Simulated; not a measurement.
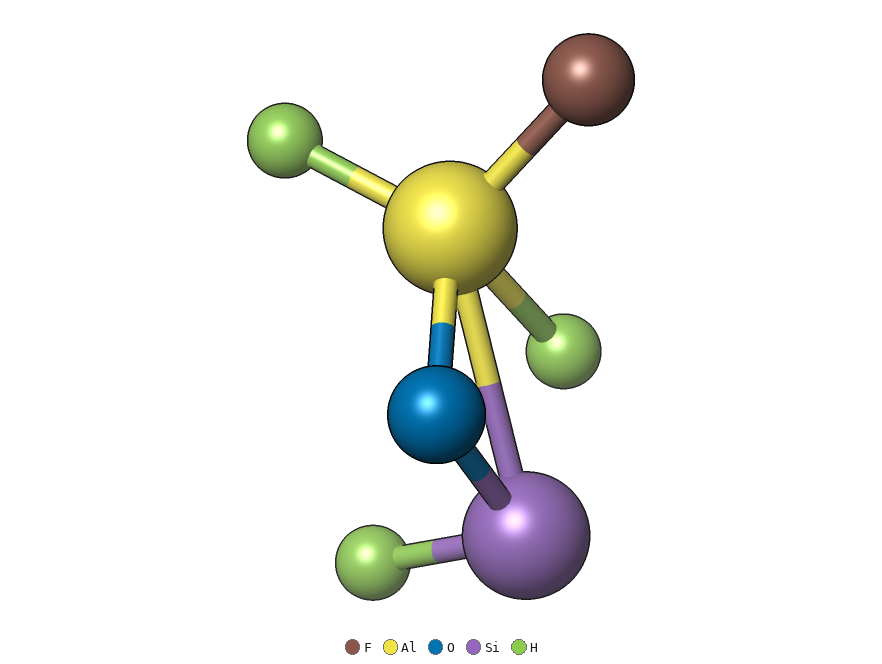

Figure made from data computed with an electronic-structure code.

Rendered structure (ball-and-stick style). Every bond is drawn as one stick, whatever its order.

State: charge −1, singlet.

What does the picture show?

Formula AlFH₃OSi⁻. The point group is C1. Coordination, clear cases only: 1 Si trigonal pyramidal.

The PBE0-D4/def2-TZVPD run behind this (7 atoms in its input) took 42 s of wall time on 2 threads of Arm Neoverse V1. The host was shared, so the time is rough. The program was a development build.
